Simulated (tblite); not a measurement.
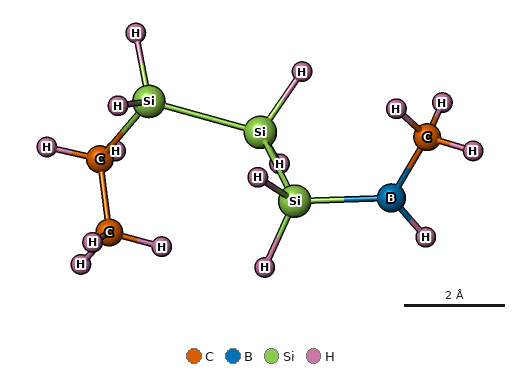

Fig. 1: The structure (ball-and-stick view, seen at a tilt).

**Frequency calculation, with input and output: C₃H₁₅BSi₃**

- system: C₃H₁₅BSi₃
- method: GFN2-xTB harmonic vibrations, gas phase (tblite 0.8.0)

It belongs to a series of runs on one base structure; here: terminal N group replaced by H.

The input
```
{"job": {"kind": "ir", "xc": "GFN2-xTB", "basis": "xTB"}, "charge": 0, "multiplicity": 1}
C     -4.269160    -0.270301    -0.010481
B     -3.207399     0.553250    -0.828332
Si    -1.472948     0.980198    -0.062945
Si    -0.087194    -0.903202    -0.200390
Si     1.803401    -0.931892     1.140842
C      3.325153    -0.336335     0.156750
C      3.098667     1.018284    -0.500934
H     -4.178204    -1.316465    -0.314803
H     -5.298151     0.008765    -0.234720
H     -4.140225    -0.247346     1.070180
H     -3.458108     0.770811    -1.956674
H     -1.487692     1.357886     1.366158
H     -0.735802     2.101181    -0.680138
H      0.288666    -1.121025    -1.611157
H     -0.894872    -2.105647     0.083334
H      1.655093    -0.039522     2.301867
H      2.160655    -2.246197     1.699173
H      4.195186    -0.273149     0.812492
H      3.573736    -1.069120    -0.613402
H      2.259745     0.975825    -1.193778
H      2.879244     1.776609     0.247702
H      3.979798     1.336779    -1.056954
```

The first line tells a small driver script what to run in tblite; the rest is the geometry in Å.

Launched with:
```bash
OMP_NUM_THREADS=1 python <driver script> task.json out
```

Log
```
mode    cm-1     km/mol
  1       8.5      0.32
  2      16.5      0.14
  3      47.1      0.29
  4      55.5      0.27
  5      67.7      1.67
  6      91.9      1.04
  7     110.5      0.44
  8     128.0      1.26
  9     221.0      1.25
 10     224.9      0.13
 11     269.5      4.70
 12     326.8     30.49
 13     373.5      5.11
 14     415.3     30.64
 15     425.8     11.84
 16     474.0      4.70
 17     538.8     75.89
 18     553.9    176.91
 19     569.0      0.25
 20     576.5     70.94
 21     593.7    470.29
 22     636.1    123.19
 23     653.7      7.98
 24     664.4     22.88
 25     711.3     66.60
 26     750.1    178.81
 27     766.8      2.30
 28     812.6    241.08
 29     847.9    219.93
 30     857.1    100.42
 31     859.2    151.89
 32     976.4     29.31
 33    1015.1     16.01
 34    1019.3      6.21
 35    1080.1      6.55
 36    1123.9    152.56
 37    1243.8      5.95
 38    1287.8      4.75
 39    1382.1     31.35
 40    1422.2      0.60
 41    1480.3      3.90
 42    1489.9      0.72
 43    1500.2      3.10
 44    1509.2      2.53
 45    1515.7      4.35
 46    2109.7     16.78
 47    2116.5     71.56
 48    2127.9    583.73
 49    2139.2    379.21
 50    2169.5    553.47
 51    2182.4    285.85
 52    2595.8    139.84
 53    2963.3     41.27
 54    2965.6     16.52
 55    2979.5     21.64
 56    3006.7     77.98
 57    3011.0     36.02
 58    3016.7     50.39
 59    3020.7     20.05
 60    3030.3     25.58
```

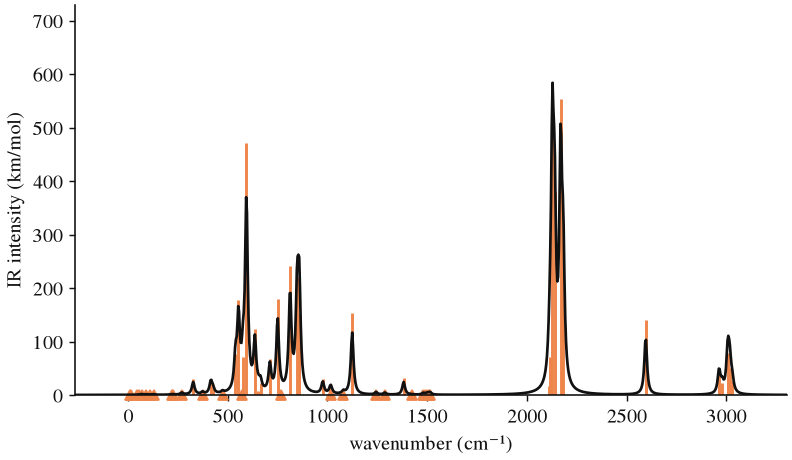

Fig. 2: Harmonic infrared spectrum, unscaled: sticks (degenerate modes added up, dark ones marked on the axis) with a Lorentzian envelope of 16 cm⁻¹ full width, scaled to the tallest stick. 60 modes from 8 to 3030 cm⁻¹, none imaginary. The strongest line is at 2128 cm⁻¹ (584 km/mol).

Results in brief

| quantity | value |
| --- | --- |
| outcome | converged |
| total energy | −555.9794 eV |
| zero-point energy | 101.6830 kcal/mol |
| hardware | 1 CPU thread, shared host |
| wall time | 2 s |
| peak memory | 0.18 GiB |

Hardware: one thread of Arm Neoverse N1. The machine was shared with other jobs.
